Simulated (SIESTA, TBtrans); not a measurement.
# Transport through 9 atomic layers of InAs(001), As-terminated, between W(100) leads (relaxed at zero bias, lead layers held), part 2 of 3

A study of how the conductance of 9 atomic layers of InAs(001), As-terminated, between W(100) leads (relaxed at zero bias, lead layers held) changes with the level of theory. The current runs along the third cell vector; the first and last atoms are layers of the leads.

SIESTA 5.4.2 and TBtrans 5.4.2; PBE, numerical atomic orbitals (DZP), PseudoDojo norm-conserving files converted to PSML; other levels are named step by step (the session's first sound run).

So far. Step 2 (Relaxation with the leads held): The path lists 10 of the run's 11 geometries; the energy of the last one is missing from the table. From the first geometry to the last the energy changes by -1.32 eV. Step 3 (Bulk run of the lead): SIESTA lists orbital radii in bohr. The longest on the lead's atoms, 6.68 bohr, is 3.54 Å, so two such orbitals overlap up to 7.07 Å; the nearest atoms of layers two apart are 8.26 Å apart.

## (4) The junction at zero bias, case PBE, DZP, periodic

This step: PBE, numerical atomic orbitals (DZP), PseudoDojo norm-conserving files converted to PSML; periodic run of the junction (SIESTA 5.4.2).

System of this step: 9 atomic layers of InAs(001), As-terminated, between W(100) leads as built, then relaxed. The cell holds 35 atoms: 26 W, 5 As and 4 In. Its edges and angles: a = 4.497 Å, b = 4.497 Å, c = 34.785 Å, α = 90.0°, β = 90.0°, γ = 90.0°. Regions: left electrode layer, 8 atoms (8 W); scattering region, 19 atoms (10 W, 5 As and 4 In); right electrode layer, 8 atoms (8 W). The structure's axis is c.

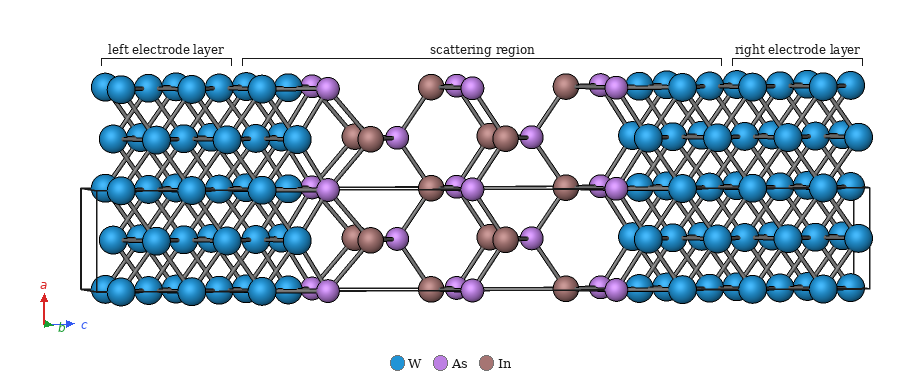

The cell of this step (tungsten blue, arsenic purple, indium brown). 2×1×1 cells are drawn. Some periodic images of atoms are drawn too.

The junction runs as a periodic cell, and its Hamiltonian is saved for the transmission.

DEV.fdf reads:

```
SystemLabel DEV
NumberOfAtoms 35
NumberOfSpecies 3
%block ChemicalSpeciesLabel
  1 74 W
  2 33 As
  3 49 In
%endblock ChemicalSpeciesLabel
LatticeConstant 1.0 Ang
%block LatticeVectors
  4.497199 0.000000 0.000000
  0.000000 4.497199 0.000000
  0.000000 0.000000 34.784923
%endblock LatticeVectors
AtomicCoordinatesFormat Ang
%block AtomicCoordinatesAndAtomicSpecies
  0.000000 0.000000 0.795000 1
  2.248600 2.248600 0.795000 1
  2.248600 0.000000 2.385000 1
  0.000000 2.248600 2.385000 1
  0.000000 0.000000 3.975000 1
  2.248600 2.248600 3.975000 1
  2.248600 0.000000 5.565000 1
  0.000000 2.248600 5.565000 1
  0.000001 0.000000 7.139007 1
  2.248600 2.248600 7.213206 1
  2.248600 0.000000 8.720785 1
  0.000000 2.248600 8.673775 1
  0.000000 0.000001 10.104126 2
  2.248600 0.000000 12.027283 3
  2.248600 2.248600 13.577472 2
  0.000000 2.248600 15.109191 3
  0.000000 0.000000 16.607843 2
  2.248600 0.000000 18.099938 3
  2.248600 2.248600 19.633007 2
  0.000000 2.248600 21.173545 3
  0.000000 0.000000 23.089260 2
  2.248600 0.000001 24.525506 1
  0.000000 2.248600 24.478127 1
  0.000001 0.000001 26.062502 1
  2.248600 2.248600 25.985667 1
  2.248600 0.000001 27.640731 1
  0.000000 2.248600 27.645741 1
  0.000000 0.000000 29.219923 1
  2.248600 2.248600 29.219923 1
  2.248600 0.000000 30.809923 1
  0.000000 2.248600 30.809923 1
  0.000000 0.000000 32.399923 1
  2.248600 2.248600 32.399923 1
  2.248600 0.000000 33.989923 1
  0.000000 2.248600 33.989923 1
%endblock AtomicCoordinatesAndAtomicSpecies
XC.Functional GGA
XC.Authors PBE
PAO.BasisSize DZP
PAO.EnergyShift 0.01 Ry
PAO.SplitNorm 0.15
Mesh.Cutoff 300 Ry
ElectronicTemperature 300 K
Spin non-polarized
MaxSCFIterations 200
SCF.MustConverge true
SCF.DM.Tolerance 0.0001
SCF.H.Tolerance 0.001 eV
SCF.Mixer.Method Pulay
SCF.Mixer.Weight 0.05
SCF.Mixer.History 10
WriteMullikenPop 1
%block kgrid.MonkhorstPack
  6 0 0 0.0
  0 6 0 0.0
  0 0 2 0.0
%endblock kgrid.MonkhorstPack
%block TS.Elecs
  Left
  Right
%endblock TS.Elecs
%block TS.Elec.Left
  HS ELEC.TSHS
  DM-init bulk
  chemical-potential Left
  semi-inf-direction -A3
  electrode-position 1
  bulk true
  Eta 0.0001 eV
  Out-of-core true
  tbt.Out-of-core false
%endblock TS.Elec.Left
%block TS.Elec.Right
  HS ELEC.TSHS
  DM-init bulk
  chemical-potential Right
  semi-inf-direction +A3
  electrode-position end -1
  bulk true
  Eta 0.0001 eV
  Out-of-core true
  tbt.Out-of-core false
%endblock TS.Elec.Right
%block TS.ChemPots
  Left
  Right
%endblock TS.ChemPots
%block TS.ChemPot.Left
  mu V/2
  contour.eq
    begin
      C-Left
      T-Left
    end
%endblock TS.ChemPot.Left
%block TS.Contour.C-Left
  part circle
  from -100.0 eV + V/2 to -10 kT + V/2
  points 40
  method g-legendre
%endblock TS.Contour.C-Left
%block TS.Contour.T-Left
  part tail
  from prev to inf
  points 10
  method g-fermi
%endblock TS.Contour.T-Left
%block TS.ChemPot.Right
  mu -V/2
  contour.eq
    begin
      C-Right
      T-Right
    end
%endblock TS.ChemPot.Right
%block TS.Contour.C-Right
  part circle
  from -100.0 eV - V/2 to -10 kT - V/2
  points 40
  method g-legendre
%endblock TS.Contour.C-Right
%block TS.Contour.T-Right
  part tail
  from prev to inf
  points 10
  method g-fermi
%endblock TS.Contour.T-Right
TS.Elecs.Neglect.Principal true
TS.Contours.Eq.Pole 2.5 eV
%block TS.Contours.nEq
  neq
%endblock TS.Contours.nEq
%block TS.Contour.nEq.neq
  part line
  from -|V|/2 - 5 kT to |V|/2 + 5 kT
  delta 0.02 eV
  method mid-rule
%endblock TS.Contour.nEq.neq
Diag.ParallelOverK true
SaveElectrostaticPotential true
DM.UseSaveDM true
SolutionMethod diagon
TS.HS.Save true
```

The run is started by

```console
$ OMP_NUM_THREADS=1 mpirun -n 4 siesta DEV.fdf > periodic.scf0.out
```

What it wrote:

```text
[set-up: chosen lines alone; mixer, timer, moment and ruler lines and repeats of a warning are left out throughout]
                           *  WELCOME TO SIESTA  *
reinit: Reading from file DEV.fdf
reinit: System Label: DEV
Semicore shell(s) with  8 electrons included in the valence for W
Semicore shell(s) with 10 electrons included in the valence for As
Semicore shell(s) with 10 electrons included in the valence for In
# WARNING: This information might be incomplete!
siesta: System type = bulk
initatomlists: Number of atoms, orbitals, and projectors:     35   656   994
redata: Spin configuration                          = none
redata: Mesh Cutoff                                 =   300.0000 Ry
redata: Max. number of SCF Iter                     =      200
Total number of electrons:   491.000000
siesta: k-grid: Number of k-points = 46
Attempting to read DM from file... Failed...
InitMesh: MESH = 48 x 48 x 384 = 884736
InitMesh: Mesh cutoff (required, used) =   300.000   314.848 Ry
[...]
iscf     Eharris(eV)        E_KS(eV)     FreeEng(eV)     dDmax    Ef(eV) dHmax(eV)
   scf:    1   -74964.249725   -75198.051208   -75198.075863  1.381329 -2.292532 50.786523
   scf:    2   -70540.666167   -73883.522716   -73883.565329  0.501732 -3.004225227.040531
   scf:    3   -74825.898315   -75251.894078   -75251.920585  0.570504 -2.642559 38.434526
   scf:    4   -75288.949196   -75277.073878   -75277.105068  0.070002 -2.661193 17.257321
   scf:    5   -75279.988115   -75279.386216   -75279.418256  0.023303 -2.667286 15.117451
   scf:    6   -75280.106062   -75284.926581   -75284.966414  0.105996 -2.802193  9.604594
   scf:    7   -75272.885632   -75287.629412   -75287.656290  0.208852 -3.059504 16.608813
   scf:    8   -75296.483690   -75294.059110   -75294.090846  0.042017 -3.138823  4.029975
   scf:    9   -75283.362545   -75291.499201   -75291.531828  0.041321 -3.230429 11.270317
   scf:   10   -75282.010738   -75292.460626   -75292.490951  0.088018 -3.218793  9.773093
   scf:   11   -75294.452001   -75294.915003   -75294.948244  0.042970 -3.260995  1.404930
   scf:   12   -75294.251020   -75294.664657   -75294.698804  0.006572 -3.266975  3.329713
   scf:   13   -75294.974568   -75294.956416   -75294.989919  0.008847 -3.266532  0.276391
   scf:   14   -75294.957108   -75294.957258   -75294.990861  0.001794 -3.268570  0.197317
   scf:   15   -75294.958466   -75294.958127   -75294.991697  0.000725 -3.268539  0.116506
   scf:   16   -75294.958531   -75294.958450   -75294.992087  0.001013 -3.268778  0.065105
   scf:   17   -75294.958256   -75294.958538   -75294.992232  0.000772 -3.269894  0.072433
   scf:   18   -75294.958754   -75294.958693   -75294.992389  0.000456 -3.270138  0.019877
   scf:   19   -75294.958872   -75294.958791   -75294.992512  0.000653 -3.270000  0.019140
   scf:   20   -75294.958858   -75294.958832   -75294.992577  0.000458 -3.269303  0.011447
   scf:   21   -75294.958843   -75294.958838   -75294.992583  0.000072 -3.269230  0.007935
   scf:   22   -75294.958841   -75294.958840   -75294.992588  0.000089 -3.269263  0.006306
   scf:   23   -75294.958857   -75294.958850   -75294.992600  0.000275 -3.269294  0.004667
   scf:   24   -75294.958852   -75294.958851   -75294.992601  0.000085 -3.269351  0.002938
   scf:   25   -75294.958856   -75294.958853   -75294.992602  0.000069 -3.269404  0.001732
   scf:   26   -75294.958855   -75294.958854   -75294.992602  0.000030 -3.269414  0.001553
   scf:   27   -75294.958861   -75294.958858   -75294.992603  0.000086 -3.269429  0.001006
   scf:   28   -75294.958863   -75294.958860   -75294.992603  0.000036 -3.269413  0.000430
SCF Convergence by DM+H criterion
max |DM_out - DM_in|         :     0.0000357344
max |H_out - H_in|      (eV) :     0.0004296389
SCF cycle converged after 28 iterations
[...]
siesta: E_KS(eV) =           -75294.9589
[...]
Max    0.388406    constrained
[...]
siesta: Final energy (eV):
siesta:  Band Struct. =  -14510.112559
siesta:       Kinetic =   29265.219858
siesta:       Hartree =   81990.989946
siesta:         Edftu =       0.000000
siesta:       Eso     =       0.000000
siesta:    Ext. field =       0.000000
siesta:         Exch. =  -16034.876569
siesta:         Corr. =   -1087.009400
siesta:     Bulk bias =       0.000000
siesta:   Exch.-corr. =  -17121.885969
siesta:  Ion-electron = -196262.865431
siesta:       Ion-ion =   26833.582736
siesta:       Ekinion =       0.000000
siesta: D3 dispersion =       0.000000
siesta:         Total =  -75294.958860
siesta:         Fermi =      -3.269413
[...]
WARNING: BASIS_ENTHALPY and BASIS_HARRIS_ENTHALPY files are deprecated. They will be removed in future releases.
[...]
Job completed
Job completed
```

Run time: 7.5 min. Hardware: 4 MPI ranks of Arm Neoverse V1, shared host; peak memory 1.7 GiB.

Numbers from this step:

- free energy: -75294.9926 eV
- Fermi energy: -3.269 eV
- orbitals: 656
- lead step: 0.05942 eV

This run is periodic; the leads' self-energies come in only at the next step. Counted from each run's Fermi level, the end layer's on-site energies lie 0.059 eV from those of the bulk electrode, a step that scatters a little. The largest force on an atom between the electrode layers is 0.37 eV/Å.

## (5) T(E) at 0 V, case PBE, DZP, periodic

This step: PBE, numerical atomic orbitals (DZP), PseudoDojo norm-conserving files converted to PSML; Hamiltonian of the periodic cell between leads' self-energies (TBtrans 5.4.2).

With the Hamiltonian fixed, the transmission follows on an energy grid along the real axis; no further self-consistency is needed.

TBT.fdf reads:

```
TS.Voltage 0 eV
TBT.HS DEV.TSHS
%block TBT.k
  12 0 0 0.0
  0 12 0 0.0
  0 0 1 0.0
%endblock TBT.k
%block TBT.Contour.line
  from -1.02 eV to 1.02 eV
  delta 0.04 eV
  method mid-rule
%endblock TBT.Contour.line
TBT.T.Bulk true
TBT.DOS.Gf true
TBT.T.Eig 0
TBT.Elecs.Eta 0.0001 eV
%include DEV.fdf
```

The run is started by

```console
$ OMP_NUM_THREADS=1 mpirun -n 4 tbtrans TBT.fdf > periodic.tbt0.out
```

What it wrote:

```text
[set-up: chosen lines alone; mixer, timer, moment and ruler lines and repeats of a warning are left out throughout]
                           *  WELCOME TO TBtrans  *
reinit: Reading from file TBT.fdf
reinit: System Label: DEV
tbt: Number of transport k-points = 74
tbt: Electronic temperature (reference)             =  300.0000 K
tbt: No applied bias
tbt:           >> Electrodes <<
tbt: >> Left
tbt:   Chemical shift                               =    0.000000 eV
tbt:   Electronic temperature                       =  300.000000 K
tbt:   Electrode self-energy imaginary Eta          =  0.1000E-03 eV
tbt: >> Right
tbt:   Chemical shift                               =    0.000000 eV
tbt:   Electronic temperature                       =  300.000000 K
tbt:   Electrode self-energy imaginary Eta          =  0.1000E-03 eV
ts:              >> TBtrans contour <<
 Left principal cell is perfect!
 Right principal cell is perfect!
Region (19): [A]-device
  [ 9 -- 27 ]
  [ 1 -- 8 ]
  [ 9 -- 14 ]
  [ 28 -- 35 ]
  [ 20 -- 27 ]
Region (4): [TRI] device region
tbt: [memory] sum of electrode and sparse: 20.759 MB
tbt: Estimated file size of DEV.TBT.nc: 9.497 MB
[...]
Currents (ensure entire Fermi function window):
Left -> Right, V [V] / I [A]:  0.00000     V /  0.00000     A
Left -> Right, V [V] / P [W]:  0.00000     V /  0.00000     W
```

Elapsed: 6.3 min, on 4 MPI ranks; peak memory 0.27 GiB.

This step gave:

```
transmission at the Fermi level : 0.1319
open channels of the lead       : 2.568
conductance                     : 0.1168 G₀
conductance per area            : 4.47e13 S/m²
```

One spin. The transmission by energy, zero at the Fermi level:

```
energy (eV)  transmission
     -1.000       0.00754
     -0.840       0.00831
     -0.680        0.0268
     -0.520        0.0448
     -0.440        0.0798
     -0.400        0.0333
     -0.320         0.119
     -0.240        0.0973
     -0.080         0.128
      0.000         0.132
      0.080        0.0815
      0.120         0.113
      0.240        0.0596
      0.400        0.0726
      0.480         0.100
      0.520        0.0888
      0.680        0.0854
      0.840         0.208
      1.000         0.325
```

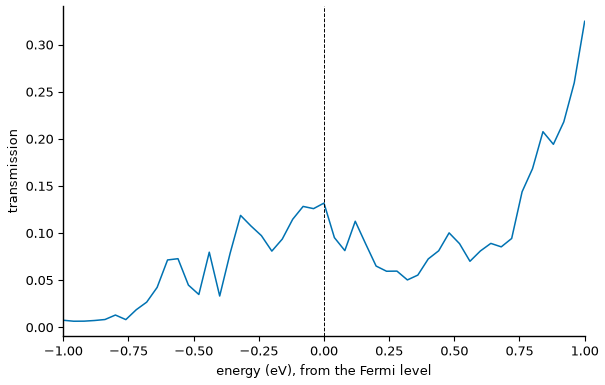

Transmission against energy.

At the mean Fermi level; k in fractions of b1, b2. Transmission by k, the first 40 of 74 rows:

```
      k1       k2    weight         t
 -0.4167        0   0.01389    0.1732
 -0.3333        0   0.01389    0.2675
   -0.25        0   0.01389     0.506
 -0.1667        0   0.01389    0.5499
-0.08333        0   0.01389  0.002842
       0        0  0.006944   3.55e-4
     0.5        0  0.006944   2.03e-7
 -0.4167  0.08333   0.01389   0.05787
 -0.3333  0.08333   0.01389   0.07757
   -0.25  0.08333   0.01389    0.6253
 -0.1667  0.08333   0.01389    0.7326
-0.08333  0.08333   0.01389   0.03836
       0  0.08333   0.01389  0.003444
 0.08333  0.08333   0.01389   0.03836
  0.1667  0.08333   0.01389    0.7326
    0.25  0.08333   0.01389    0.6253
  0.3333  0.08333   0.01389   0.07757
  0.4167  0.08333   0.01389   0.05787
     0.5  0.08333   0.01389   4.37e-8
 -0.4167   0.1667   0.01389   1.56e-5
 -0.3333   0.1667   0.01389  0.001116
   -0.25   0.1667   0.01389  0.001993
 -0.1667   0.1667   0.01389   0.06834
-0.08333   0.1667   0.01389    0.6924
       0   0.1667   0.01389    0.5428
 0.08333   0.1667   0.01389    0.6924
  0.1667   0.1667   0.01389   0.06834
    0.25   0.1667   0.01389  0.001993
  0.3333   0.1667   0.01389  0.001116
  0.4167   0.1667   0.01389   1.56e-5
     0.5   0.1667   0.01389  2.35e-10
 -0.4167     0.25   0.01389   0.00384
 -0.3333     0.25   0.01389   6.16e-5
   -0.25     0.25   0.01389   7.92e-6
 -0.1667     0.25   0.01389   0.00177
-0.08333     0.25   0.01389     0.762
       0     0.25   0.01389    0.5177
 0.08333     0.25   0.01389     0.762
  0.1667     0.25   0.01389   0.00177
    0.25     0.25   0.01389   7.92e-6
```

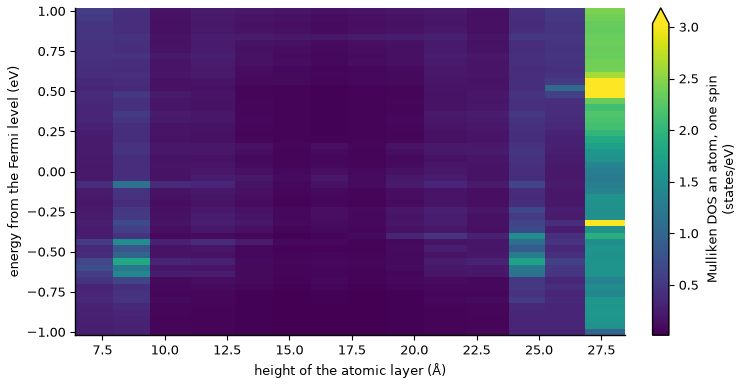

Mulliken DOS an atom, one spin over height of the atomic layer and energy from the Fermi level.

One spin. Open channels of the lead against energy, zero at the Fermi level:

```
energy (eV)  open channels of the lead
     -1.000                       2.68
     -0.880                       2.65
     -0.760                       2.49
     -0.640                       2.43
     -0.520                       2.49
     -0.400                       2.29
     -0.280                       2.18
     -0.160                       2.37
     -0.040                       2.33
      0.000                       2.57
      0.040                       2.60
      0.160                       2.85
      0.280                       3.21
      0.400                       3.37
      0.520                       3.62
      0.640                       3.82
      0.760                       4.33
      0.880                       4.61
      1.000                       4.69
```

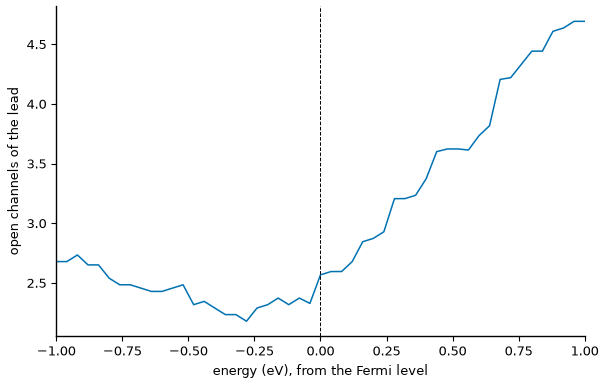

Open channels of the lead, plotted against energy.

One spin; device region. Density of states, device against energy, zero at the Fermi level; read off at these points:

```
energy (eV)  density of states, device (states/eV)
     -1.000                                   4.62
     -0.840                                   6.23
     -0.680                                   7.23
     -0.560                                   14.3
     -0.520                                   10.2
     -0.440                                   11.8
     -0.400                                   10.5
     -0.320                                   14.1
     -0.240                                   7.68
     -0.080                                   9.38
      0.000                                   6.34
      0.080                                   6.72
      0.240                                   7.58
      0.400                                   8.33
      0.520                                   24.2
      0.680                                   9.58
      0.840                                   10.5
      1.000                                   10.5
```

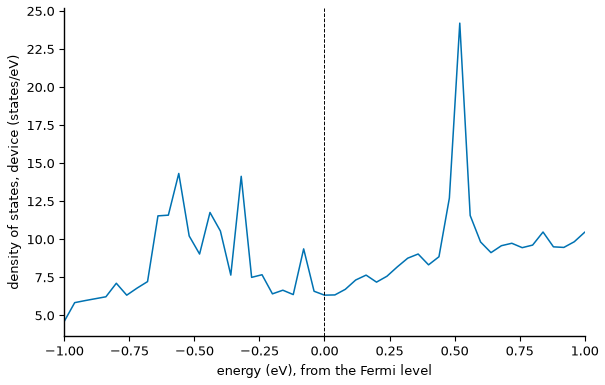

Density of states, device against energy.

The conductance is 0.117 G0. That is a thermal mean; T at the Fermi level itself gives 0.132 G0, and T(E) is not smooth near it. The layers next to the electrodes carry up to 5.4 times the density of states of their neighbours, as a mean over the energy window, which a clean join to the bulk electrodes would not give, so these densities of states aren't the junction's own. In two junctions of this kind that were run again with their own Hamiltonian in the electrode layers, the excess vanished and the conductance moved by 4 and 5 % (one of them with a smaller broadening too); single k-points can move more. By hand: With G0 = 2e²/h = 77.48 µS, G = 0.117 × 77.48 µS = 9.05 µS, a resistance of 111 kΩ a cell. Per area that is a resistance of 0.0224 Ω µm².

(Continued in part 3 of 3.)

[Logs are printed without paths, hosts, clocks, repeated set-up lines and the standing remarks that a program may print on its own settings, such as how far it seeks lower states.]

[Hosts, paths, dates, database ids (printed as entryN), source tags and the programs' standing remarks are cut or masked in the printed files.]

[The hand estimate by Mott's formula is printed only where it lies within 25 % of the full integral.]
